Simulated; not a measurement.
# What SnPt (model cell, started as zinc blende) distorts into, part 2 of 3

Wanted: the energy along a soft mode of SnPt (model cell, started as zinc blende) and the structure at the end.

DFT LDA, scalar-relativistic, plane waves, PAW.

So far, highest frequency on the path or at a solved wavevector (cm⁻¹): step 2 (response at finite wavevector) 193. Also lowest frequency on the path (cm⁻¹): step 2 -22.9.

The structure was built from a prototype and need not be the compound's stable phase.

## Step 5: Energy along the mode, all amplitudes (two of the runs are shown above)

An imaginary frequency means negative curvature, so the energy should fall and then rise again as anharmonic terms take over.

This step gave:

* depth at the lowest point sampled: 1.277 meV/atom
* largest atomic shift at that point: 0.14 Å

The energy from the parent by largest atomic shift:

| largest atomic shift (Å) | energy from the parent (meV/atom) |
| --- | --- |
| 0.000 | 0 |
| 0.040 | -0.179 |
| 0.080 | -0.635 |
| 0.140 | -1.28 |
| 0.220 | 0.138 |
| 0.320 | 11.3 |

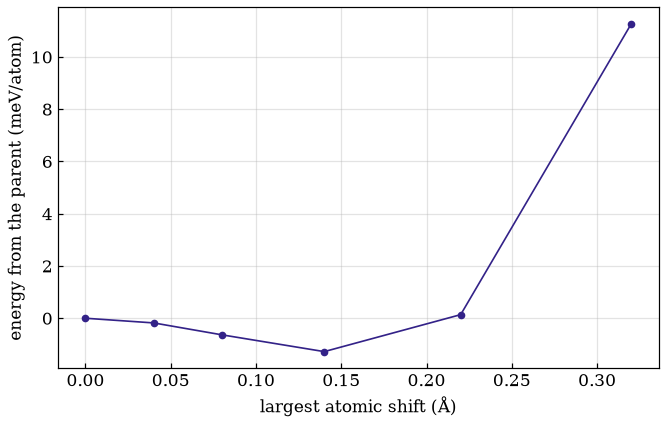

Energy from the parent against largest atomic shift.

Displacement at unit largest shift by atom:

| atom | x (Å) | y (Å) | z (Å) | size |
| --- | --- | --- | --- | --- |
| Pt1 | 0.000 | 0.628 | 0.628 | 0.888 |
| Pt2 | 0.000 | -0.628 | -0.628 | 0.888 |
| Sn3 | 0.000 | 0.707 | 0.707 | 1.000 |
| Sn4 | 0.000 | -0.707 | -0.707 | 1.000 |

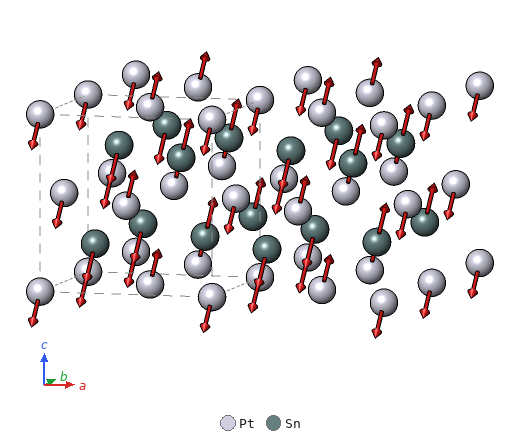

Displacement at unit largest shift as arrows, the longest 1.000 Å. 2×2×1 conventional cells are drawn. Some periodic images of atoms are drawn too.

The lowest of the steps tried is at 0.14 Å, 1.28 meV/atom below the parent; the bottom of the well need not coincide with a step.

## Step 6: Relaxation from the frozen mode

Starting from the lowest point found, all atoms and the cell are let go, so that strain and other modes of the same symmetry can join in.

input.yaml reads:

```yaml
crystal:
  lattice:
    - [0.0, -2.9533293504, -2.9533293504]
    - [0.0, 2.9533293504, -2.9533293504]
    - [5.9066587008, 0.0, 0.0]
  atoms:
    - { symbol: Pt, position: [0.4702451168, 0.5, 0.5] }
    - { symbol: Pt, position: [0.0297548832, 0.0, 0.0] }
    - { symbol: Sn, position: [-0.0335197798, 0.5, 0.75] }
    - { symbol: Sn, position: [0.5335197798, 0.0, 0.25] }
kpoints:
  mp_grid: { grid: [10, 10, 6] }
hamiltonian:
  xc: lda
scf:
  occupations: { method: methfessel_paxton, width: 0.15 }
output:
  forces: true
  stress: true
  eigenvalues: true
relax:
  adjacent_minimum: "off"
  f_tol: 0.002
  max_steps: 120
  cell: { stress_tol: 0.03 }
```

The run is started by

```
$ dft run input.yaml --threads 4 --pin off --max-ram 7168MiB --backend cpu --events-out ev --progress --plain --runs-dir out
```

Numbers of over 12 decimals in the logs are rounded to 6 here.

The program printed:

```text
[...]
Crystal: 4 atoms, lattice volume = 103.038 Å³
Basis set: ecut = 420 eV, 1963 PW (Γ)
Bands: 39, of which v1, the nominal top of the filled ones, is band 32 counted from 1 (31 counted from 0)
Symmetry: 4 space group operations
[...]
k-points: 144 of 600 (time reversal used)
[...]
SCF iter   1: F=—  HF=-36249.145329 eV  |F-HF|=—  |Δ(HF+E_count)|=         —  Δρ=5.69e-3  dr2=1.77e-2  ethr=1.77e-3  ⟨swp⟩=6.7  Hψ=22851  notcnv=0
[...]
SCF iter   6: F=-36249.138584 eV  HF=-36249.138584 eV  |F-HF|=3.07e-8  |Δ(HF+E_count)|=   8.35e-8  S|Δr|=    0.00e0  Δρ=8.09e-6  dr2=6.77e-8  ethr=1.56e-10  ⟨swp⟩=9.5  Hψ=26909  notcnv=0
SCF 1 converged in 6 iterations: F = -36249.138584 eV  dr2 = 6.77e-8
[...]
relax step   1: F+E_penalty+E_count = -36249.13858445 eV  Δ(F+E_penalty+E_count) = +0.000e0 eV  max|allowed force component| = 1.206e-1 eV/Å  Δτ_max = 0.0000 Å  P = -0.692 GPa  Ω = 103.038 Å³  (6 SCF iters, dr2 threshold 1.00e-7 eV, accepted)
Crystal: 4 atoms, lattice volume = 101.476 Å³
Basis set: ecut = 420 eV, 1947 PW (Γ)
[...]
SCF iter   5: F=-36249.142519 eV  HF=-36249.142519 eV  |F-HF|=2.40e-8  |Δ(HF+E_count)|=   8.76e-7  S|Δr|=    0.00e0  Δρ=1.40e-5  dr2=1.71e-7  ethr=6.25e-10  ⟨swp⟩=7.4  Hψ=26772  notcnv=0
SCF 2 converged in 5 iterations: F = -36249.142519 eV  dr2 = 1.71e-7
relax step   2: F+E_penalty+E_count = -36249.14251878 eV  Δ(F+E_penalty+E_count) = -3.934e-3 eV  max|allowed force component| = 6.416e-2 eV/Å  Δτ_max = 0.0158 Å  P = +0.615 GPa  Ω = 101.476 Å³  energy of the carried Pulay correction = +6.406e-4 eV  (5 SCF iters, dr2 threshold 4.00e-7 eV, accepted)
Crystal: 4 atoms, lattice volume = 101.393 Å³
Basis set: ecut = 420 eV, 1939 PW (Γ)
[...]
SCF iter   6: F=-36249.150423 eV  HF=-36249.150423 eV  |F-HF|=1.41e-8  |Δ(HF+E_count)|=   1.37e-7  S|Δr|=    0.00e0  Δρ=7.17e-6  dr2=5.26e-8  ethr=6.25e-10  ⟨swp⟩=6.1  Hψ=22582  notcnv=0
SCF 3 converged in 6 iterations: F = -36249.150423 eV  dr2 = 5.26e-8
relax step   3: F+E_penalty+E_count = -36249.15042333 eV  Δ(F+E_penalty+E_count) = -7.905e-3 eV  max|allowed force component| = 6.609e-2 eV/Å  Δτ_max = 0.0481 Å  P = -0.019 GPa  Ω = 101.393 Å³  energy of the carried Pulay correction = +6.749e-4 eV  (6 SCF iters, dr2 threshold 4.00e-7 eV, accepted)
[... from here on, the SCF cycles and remarks between the steps are left out ...]
relax step   4: F+E_penalty+E_count = -36249.16674139 eV  Δ(F+E_penalty+E_count) = -1.632e-2 eV  max|allowed force component| = 4.550e-2 eV/Å  Δτ_max = 0.0933 Å  P = +0.063 GPa  Ω = 99.495 Å³  energy of the carried Pulay correction = +1.467e-3 eV  (6 SCF iters, dr2 threshold 2.73e-7 eV, accepted)
relax step   5: F+E_penalty+E_count = -36249.12243558 eV  Δ(F+E_penalty+E_count) = +4.431e-2 eV  max|allowed force component| = 4.423e-1 eV/Å  Δτ_max = 0.1962 Å  P = -3.686 GPa  Ω = 97.660 Å³  energy of the carried Pulay correction = +2.248e-3 eV  (8 SCF iters, dr2 threshold 1.29e-7 eV, rejected (line search))
relax step   6: F+E_penalty+E_count = -36249.17566327 eV  Δ(F+E_penalty+E_count) = -8.922e-3 eV  max|allowed force component| = 4.061e-2 eV/Å  Δτ_max = 0.0490 Å  P = -0.337 GPa  Ω = 98.626 Å³  energy of the carried Pulay correction = +1.835e-3 eV  (10 SCF iters, accepted)
relax step   7: F+E_penalty+E_count = -36249.18985102 eV  Δ(F+E_penalty+E_count) = -1.419e-2 eV  max|allowed force component| = 7.738e-2 eV/Å  Δτ_max = 0.0717 Å  P = -0.427 GPa  Ω = 96.584 Å³  energy of the carried Pulay correction = +2.712e-3 eV  (7 SCF iters, dr2 threshold 4.00e-7 eV, accepted)
relax step   8: F+E_penalty+E_count = -36249.21453041 eV  Δ(F+E_penalty+E_count) = -2.468e-2 eV  max|allowed force component| = 2.518e-1 eV/Å  Δτ_max = 0.1490 Å  P = -0.986 GPa  Ω = 91.692 Å³  energy of the carried Pulay correction = +4.888e-3 eV  (7 SCF iters, dr2 threshold 4.00e-7 eV, accepted)
relax step   9: F+E_penalty+E_count = -36249.25350419 eV  Δ(F+E_penalty+E_count) = -3.897e-2 eV  max|allowed force component| = 3.982e-1 eV/Å  Δτ_max = 0.1274 Å  P = -0.483 GPa  Ω = 85.727 Å³  energy of the carried Pulay correction = +7.695e-3 eV  (7 SCF iters, dr2 threshold 4.00e-7 eV, accepted)
relax step  10: F+E_penalty+E_count = -36249.32371725 eV  Δ(F+E_penalty+E_count) = -7.021e-2 eV  max|allowed force component| = 3.480e-1 eV/Å  Δτ_max = 0.1051 Å  P = +0.685 GPa  Ω = 80.234 Å³  energy of the carried Pulay correction = +1.044e-2 eV  (7 SCF iters, dr2 threshold 4.00e-7 eV, accepted)
relax step  11: F+E_penalty+E_count = -36249.31524485 eV  Δ(F+E_penalty+E_count) = +8.472e-3 eV  max|allowed force component| = 1.437e-1 eV/Å  Δτ_max = 0.1836 Å  P = +0.480 GPa  Ω = 76.018 Å³  energy of the carried Pulay correction = +1.267e-2 eV  (7 SCF iters, dr2 threshold 4.00e-7 eV, rejected (line search))
relax step  12: F+E_penalty+E_count = -36249.32980660 eV  Δ(F+E_penalty+E_count) = -6.089e-3 eV  max|allowed force component| = 3.241e-1 eV/Å  Δτ_max = 0.0895 Å  P = -0.985 GPa  Ω = 80.601 Å³  energy of the carried Pulay correction = +1.025e-2 eV  (11 SCF iters, accepted)
relax step  13: F+E_penalty+E_count = -36249.38979762 eV  Δ(F+E_penalty+E_count) = -5.999e-2 eV  max|allowed force component| = 7.700e-2 eV/Å  Δτ_max = 0.0975 Å  P = -1.318 GPa  Ω = 77.684 Å³  energy of the carried Pulay correction = +1.177e-2 eV  (6 SCF iters, dr2 threshold 4.00e-7 eV, accepted)
relax step  14: F+E_penalty+E_count = -36249.51959498 eV  Δ(F+E_penalty+E_count) = -1.298e-1 eV  max|allowed force component| = 1.089e-1 eV/Å  Δτ_max = 0.1341 Å  P = +1.281 GPa  Ω = 74.025 Å³  energy of the carried Pulay correction = +1.375e-2 eV  (6 SCF iters, dr2 threshold 4.00e-7 eV, accepted)
relax step  15: F+E_penalty+E_count = -36249.71409094 eV  Δ(F+E_penalty+E_count) = -1.945e-1 eV  max|allowed force component| = 1.109e-1 eV/Å  Δτ_max = 0.1300 Å  P = +1.080 GPa  Ω = 73.383 Å³  energy of the carried Pulay correction = +1.411e-2 eV  (6 SCF iters, dr2 threshold 4.00e-7 eV, accepted)
relax step  16: F+E_penalty+E_count = -36249.88458823 eV  Δ(F+E_penalty+E_count) = -1.705e-1 eV  max|allowed force component| = 1.120e-1 eV/Å  Δτ_max = 0.0325 Å  P = -2.854 GPa  Ω = 76.490 Å³  energy of the carried Pulay correction = +1.241e-2 eV  (6 SCF iters, dr2 threshold 4.00e-7 eV, accepted)
relax step  17: F+E_penalty+E_count = -36250.00750337 eV  Δ(F+E_penalty+E_count) = -1.229e-1 eV  max|allowed force component| = 1.909e-1 eV/Å  Δτ_max = 0.0356 Å  P = +3.486 GPa  Ω = 74.330 Å³  energy of the carried Pulay correction = +1.358e-2 eV  (6 SCF iters, dr2 threshold 4.00e-7 eV, accepted)
relax step  18: F+E_penalty+E_count = -36250.11109641 eV  Δ(F+E_penalty+E_count) = -1.036e-1 eV  max|allowed force component| = 2.693e-1 eV/Å  Δτ_max = 0.0800 Å  P = +1.121 GPa  Ω = 76.719 Å³  energy of the carried Pulay correction = +1.229e-2 eV  (7 SCF iters, dr2 threshold 4.00e-7 eV, accepted)
relax step  19: F+E_penalty+E_count = -36250.19541148 eV  Δ(F+E_penalty+E_count) = -8.432e-2 eV  max|allowed force component| = 1.901e-1 eV/Å  Δτ_max = 0.0381 Å  P = -0.952 GPa  Ω = 78.410 Å³  energy of the carried Pulay correction = +1.139e-2 eV  (6 SCF iters, dr2 threshold 4.00e-7 eV, accepted)
relax step  20: F+E_penalty+E_count = -36250.28176957 eV  Δ(F+E_penalty+E_count) = -8.636e-2 eV  max|allowed force component| = 1.781e-2 eV/Å  Δτ_max = 0.0328 Å  P = +0.857 GPa  Ω = 78.284 Å³  energy of the carried Pulay correction = +1.146e-2 eV  (6 SCF iters, dr2 threshold 4.00e-7 eV, accepted)
relax step  21: F+E_penalty+E_count = -36250.30798947 eV  Δ(F+E_penalty+E_count) = -2.622e-2 eV  max|allowed force component| = 1.523e-2 eV/Å  Δτ_max = 0.0109 Å  P = +1.871 GPa  Ω = 78.606 Å³  energy of the carried Pulay correction = +1.129e-2 eV  (7 SCF iters, dr2 threshold 4.00e-7 eV, accepted)
relax step  22: F+E_penalty+E_count = -36250.31773955 eV  Δ(F+E_penalty+E_count) = -9.750e-3 eV  max|allowed force component| = 3.337e-2 eV/Å  Δτ_max = 0.0102 Å  P = -0.541 GPa  Ω = 79.643 Å³  energy of the carried Pulay correction = +1.075e-2 eV  (6 SCF iters, dr2 threshold 4.00e-7 eV, accepted)
relax step  23: F+E_penalty+E_count = -36250.32205867 eV  Δ(F+E_penalty+E_count) = -4.319e-3 eV  max|allowed force component| = 8.721e-3 eV/Å  Δτ_max = 0.0116 Å  P = -0.014 GPa  Ω = 79.520 Å³  energy of the carried Pulay correction = +1.081e-2 eV  (5 SCF iters, dr2 threshold 4.00e-7 eV, accepted)
relax step  24: F+E_penalty+E_count = -36250.32225255 eV  Δ(F+E_penalty+E_count) = -1.939e-4 eV  max|allowed force component| = 1.948e-3 eV/Å  Δτ_max = 0.0048 Å  P = -0.030 GPa  Ω = 79.544 Å³  energy of the carried Pulay correction = +1.080e-2 eV  (6 SCF iters, dr2 threshold 7.92e-9 eV, accepted)
relax step  25: F+E_penalty+E_count = -36250.32227144 eV  Δ(F+E_penalty+E_count) = -1.888e-5 eV  max|allowed force component| = 8.989e-5 eV/Å  Δτ_max = 0.0002 Å  P = -0.001 GPa  Ω = 79.534 Å³  energy of the carried Pulay correction = +1.080e-2 eV  (4 SCF iters, dr2 threshold 1.21e-8 eV, accepted)
relax step  26: F+E_penalty+E_count = -36250.32423260 eV  Δ(F+E_penalty+E_count) = -1.961e-3 eV  max|allowed force component| = 2.013e-3 eV/Å  Δτ_max = 0.0000 Å  P = +0.086 GPa  Ω = 79.534 Å³  stress off target by 3.47e-1 GPa  SCF on the basis re-selected at this cell (its energy is not comparable with the rows above)  (7 SCF iters)
relax step  27: F+E_penalty+E_count = -36250.32515031 eV  Δ(F+E_penalty+E_count) = -9.177e-4 eV  max|allowed force component| = 1.554e-3 eV/Å  Δτ_max = 0.0062 Å  P = +0.021 GPa  Ω = 79.623 Å³  energy of the carried Pulay correction = -2.700e-5 eV  (5 SCF iters, dr2 threshold 3.01e-7 eV, accepted)
relax step  28: F+E_penalty+E_count = -36250.32516519 eV  Δ(F+E_penalty+E_count) = -1.488e-5 eV  max|allowed force component| = 3.142e-4 eV/Å  Δτ_max = 0.0003 Å  P = -0.001 GPa  Ω = 79.649 Å³  energy of the carried Pulay correction = -3.784e-5 eV  (5 SCF iters, dr2 threshold 5.85e-9 eV, accepted)
[...]
SCF iter   6: F=-36250.325201 eV  HF=-36250.325201 eV  |F-HF|=0.00e0  |Δ(HF+E_count)|=    0.00e0  S|Δr|=    0.00e0  Δρ=2.63e-8  dr2=6.58e-13  ethr=1.00e-12  ⟨swp⟩=6.1  Hψ=22238  notcnv=0
SCF 29 converged in 6 iterations: F = -36250.325201 eV  dr2 = 6.58e-13
relax step  29: F+E_penalty+E_count = -36250.32520146 eV  Δ(F+E_penalty+E_count) = -3.626e-5 eV  max|allowed force component| = 1.591e-4 eV/Å  Δτ_max = 0.0000 Å  P = -0.001 GPa  Ω = 79.649 Å³  stress off target by 9.85e-3 GPa  SCF on the basis re-selected at this cell (its energy is not comparable with the rows above)  (6 SCF iters)
[...]
SCF converged after 6 iterations
[...]
Free energy (F): -36250.325201 eV
[...]
Internal energy: -36250.326998 eV  (E = F + TS)
E sigma→0 (E₀):  -36250.325651 eV
Entropy (-TS):   0.001797 eV (0.449 meV/atom)
Fermi energy:    16.068987 eV
[...]
--- Forces (eV/Å), atoms counted from 1 ---
  atom   1  Pt    -0.00015909     0.00002102     0.00002102
  atom   2  Pt    -0.00015909    -0.00002102    -0.00002102
  atom   3  Sn     0.00015907     0.00002170     0.00002170
  atom   4  Sn     0.00015907    -0.00002170    -0.00002170
  max |Σ_I F_I| component: 3.97e-8 eV/Å
--- Stress (GPa, compression-positive) ---
        0.006064       0.000000       0.000000
        0.000000      -0.004746      -0.005101
        0.000000      -0.005101      -0.004746
  P = ⅓ Tr σ = -0.0011 GPa (-0.011 kbar)
--- Band table (eV; the first three rows and the last of 144) ---
  k-point 0: bands = [... 28 lower, 13.5281, 13.5310, 13.5494, 15.3771, 19.2085, 19.4449, 20.3336, 20.9453, ... 3 higher]
  k-point 1: bands = [... 28 lower, 13.5283, 13.5306, 13.6820, 15.6433, 18.4643, 18.8472, 20.8777, 20.9564, ... 3 higher]
  k-point 2: bands = [... 28 lower, 13.5288, 13.5301, 14.4343, 16.2951, 16.9978, 18.0442, 20.9926, 21.1066, ... 3 higher]
  k-point 143: bands = [... 28 lower, 13.8520, 13.8520, 14.4524, 14.4524, 17.3229, 17.3229, 17.3526, 17.3526, ... 3 higher]
--- Relaxed structure (27 steps of the walk, 25 accepted, 2 SCFs on fresh bases) ---
  F+E_penalty+E_count = -36250.32520146 eV   max|allowed force component| = 1.591e-4 eV/Å   (the final SCF, on the basis selected at the relaxed cell)
  cell:  # Å, volume = 79.6491 Å³
    - [0, -2.121135, -2.121135]
    - [0, 2.790951, -2.790951]
    - [6.727134, 0, 0]
  atoms:
    - { symbol: Pt, position: [0.250002, 0.500000, 0.457059] }
    - { symbol: Pt, position: [0.249998, 0.0, -0.042941] }
    - { symbol: Sn, position: [-0.249999, 0.5, 0.792941] }
    - { symbol: Sn, position: [0.749999, 5.551115123125783e-17, 0.292941] }
```

It took 6.4 min on 4 threads of Arm Neoverse V2, shared host; peak memory 0.71 GiB; 25 min of CPU time.

Step by step (22 of 29):

| step | energy less that of the first step (eV) | largest force component (eV/Å) | pressure (GPa) | volume (Å³) |
| --- | --- | --- | --- | --- |
| 1 | 0.0000 | 0.1206 | -0.69 | 103.04 |
| 2 | -0.0039 | 0.0642 | 0.62 | 101.48 |
| 4 | -0.0282 | 0.0455 | 0.06 | 99.50 |
| 5 | 0.0161 | 0.4423 | -3.69 | 97.66 |
| 6 | -0.0371 | 0.0406 | -0.34 | 98.63 |
| 8 | -0.0759 | 0.2518 | -0.99 | 91.69 |
| 9 | -0.1149 | 0.3982 | -0.48 | 85.73 |
| 10 | -0.1851 | 0.3480 | 0.69 | 80.23 |
| 12 | -0.1912 | 0.3241 | -0.99 | 80.60 |
| 13 | -0.2512 | 0.0770 | -1.32 | 77.68 |
| 14 | -0.3810 | 0.1089 | 1.28 | 74.03 |
| 16 | -0.7460 | 0.1120 | -2.85 | 76.49 |
| 17 | -0.8689 | 0.1909 | 3.49 | 74.33 |
| 18 | -0.9725 | 0.2693 | 1.12 | 76.72 |
| 20 | -1.1432 | 0.0178 | 0.86 | 78.28 |
| 21 | -1.1694 | 0.0152 | 1.87 | 78.61 |
| 22 | -1.1792 | 0.0334 | -0.54 | 79.64 |
| 24 | -1.1837 | 0.0019 | -0.03 | 79.54 |
| 25 | -1.1837 | 0.0001 | 0.00 | 79.53 |
| 26* | -1.1856 | 0.0020 | 0.09 | 79.53 |
| 28 | -1.1866 | 0.0003 | 0.00 | 79.65 |
| 29* | -1.1866 | 0.0002 | 0.00 | 79.65 |

Relaxation steps marked * repeat the geometry before them on a plane-wave basis chosen anew for their cell, so energy and pressure can jump there. Other such steps can lie between the rows shown. Relaxation steps 5, 11 were tried and not accepted.

The run keeps the 4 symmetry operations that it works with, so distortions that break them were not tested.

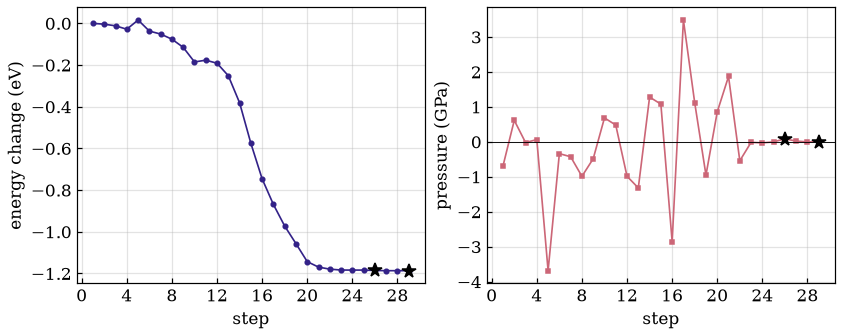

Energy and pressure along the relaxation. Stars mark steps on a basis chosen anew.

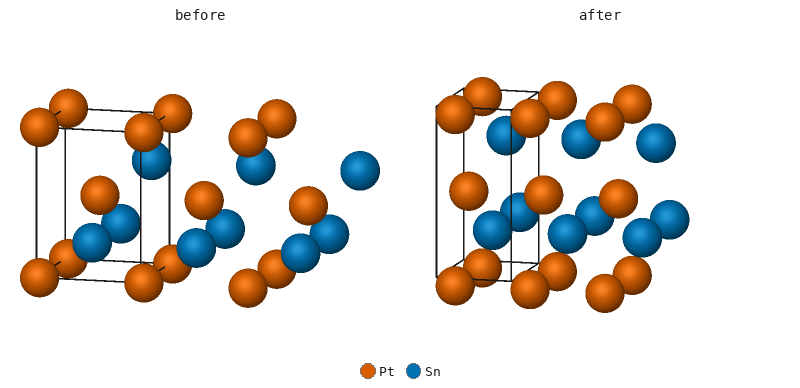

The structure before and after the relaxation, drawn at the same scale.

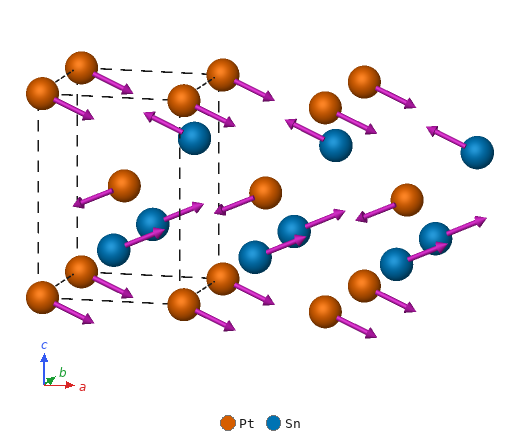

Displacements in the relaxation, exaggerated, measured against the changing cell; the longest in the cell stands for 0.72 Å. 3×1×1 cells are drawn. Some periodic images of atoms are drawn too.

| cell as run | before | after | change |
| --- | --- | --- | --- |
| a (Å) | 4.177 | 3.000 | -28.2 % |
| b (Å) | 4.177 | 3.947 | -5.5 % |
| c (Å) | 5.907 | 6.727 | +13.9 % |
| volume (Å³/atom) | 25.76 | 19.91 | -22.7 % |

The atoms that moved most (Å, as changes of fractional coordinates times the final cell):

| atom | dx | dy | dz | length |
| --- | --- | --- | --- | --- |
| Pt2 | -0.289 | -0.467 | -0.467 | 0.721 |
| Pt1 | -0.289 | 0.467 | 0.467 | 0.721 |
| Sn3 | 0.289 | 0.459 | 0.459 | 0.711 |
| Sn4 | 0.289 | -0.459 | -0.459 | 0.711 |

Final coordinates:

```xyz
4
Lattice="0.0000 -2.1211 -2.1211 0.0000 2.7910 -2.7910 6.7271 0.0000 0.0000" Properties=species:S:1:pos:R:3 pbc="T T T"
Pt    3.0747    0.8652   -1.9258
Pt   -0.2889   -0.5303   -0.5303
Sn    5.3342    1.9258   -0.8652
Sn    1.9707   -1.5908   -1.5908
```

Numbers from this step:

```
pressure        : -0.001143 GPa
volume per atom : 19.91 Å³
```

The distorted start has space group Pmn2_1; the relaxation ends in Amm2.

(Part 2 of 3 ends here.)

[Logs are printed without paths, hosts, clocks, repeated set-up lines and the standing remarks that a program may print on its own settings, such as how far it seeks lower states.]

[Hosts, paths, dates, database ids (printed as entryN), source tags and the programs' standing remarks are cut or masked in the printed files.]
